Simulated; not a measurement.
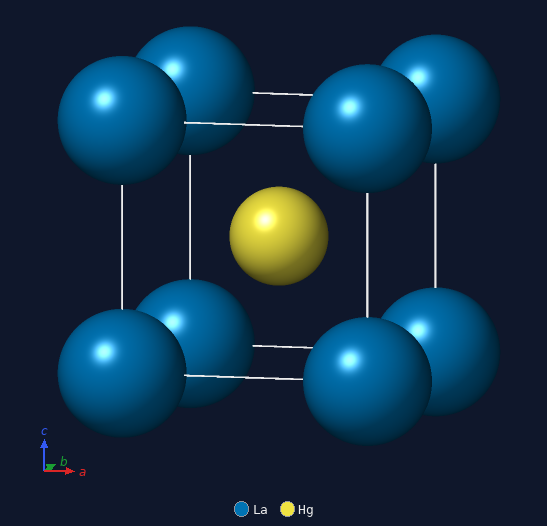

The crystal in a spheres-only representation, seen slightly off an axis. The conventional unit cell is drawn as a box.

Q: What ratio of elements does the structure have?

A: LaHg. The cell holds 1 La, 1 Hg, counting shared atoms by their share.

Q: Identify the Bravais lattice.

A: Primitive cubic.

Q: Space group?

A: Pm-3m (No. 221), with La on 1a and Hg on 1b.

Q: Structure type?

A: Caesium chloride (CsCl, B2) type.

It goes back to a structure type known for this compound. Earlier steps of the study may have refined or changed the cell and positions. It went into a calculation with the program.

Time and hardware: the PBE single point behind this needed 0.38 s of wall time on 4 threads of AMD EPYC 9R45 (Zen 5). Shared host; development build.
